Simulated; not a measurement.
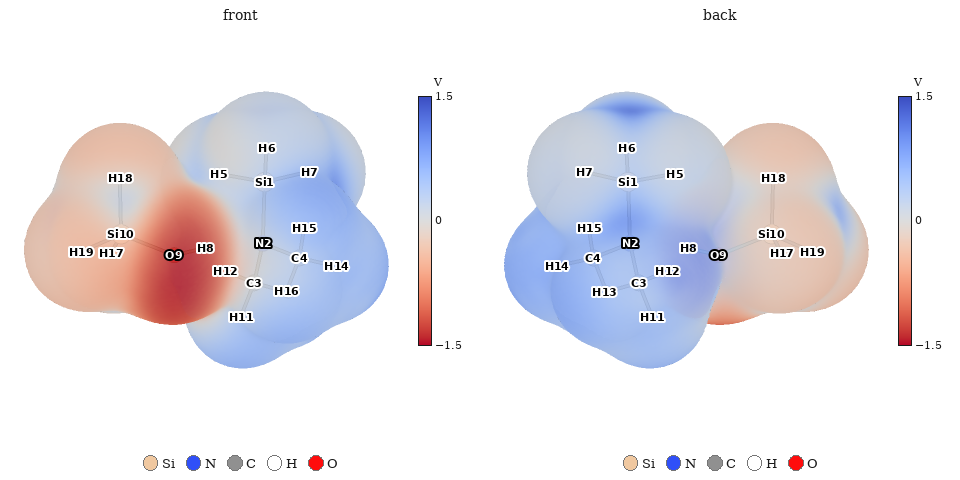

Figure 1: C$_{2}$H$_{9}$NSi···H$_{4}$OSi. The electrostatic potential painted on the density surface at 0.001 e/bohr³, seen from the front and from behind; the colour scale runs from red (negative) to blue (positive).

The reactant side of a reaction path; geometry: PBE0-D4/def2-TZVP.

The calculation used RKS PBE0-D4/def2-TZVPP.

```xyz
19

Si   -0.3316    1.8808   -0.2895
N     0.7273    0.5116   -0.0936
C     1.1394   -0.1867   -1.3013
C     1.8072    0.6292    0.8735
H    -1.4822    1.4304   -1.1117
H    -0.7654    2.3038    1.0642
H     0.3221    3.0369   -0.9714
H    -0.2907   -0.7820    0.6844
O    -0.7491   -1.5588    1.0761
Si   -2.2390   -1.9214    0.5101
H     1.4866   -1.1935   -1.0488
H     0.2948   -0.2880   -1.9862
H     1.9523    0.3317   -1.8284
H     2.6647    1.1908    0.4774
H     1.4526    1.1316    1.7755
H     2.1582   -0.3666    1.1617
H    -2.2352   -2.1549   -0.9648
H    -3.2264   -0.8354    0.7782
H    -2.6857   -3.1596    1.1945
```

### Where is the surface potential most negative and most positive?

The most negative region (about −1.4 V) lies over O9, the most positive (about +0.9 V) over Si1. O9 is a likely acceptor of a hydrogen bond.

Time and hardware: the PBE0-D4/def2-TZVPP run behind this (19 atoms in its input) took 2.2 s of wall time on one NVIDIA H100 GPU, with 4 threads of AMD EPYC 7R13. The command was `dft run in.yaml --threads 4 --pin off --events-out ev --progress --plain --max-ram 41984MiB --backend cuda --devices 0, --max-vram 37GiB`. The host and GPU were shared with other jobs. The program was a development build.
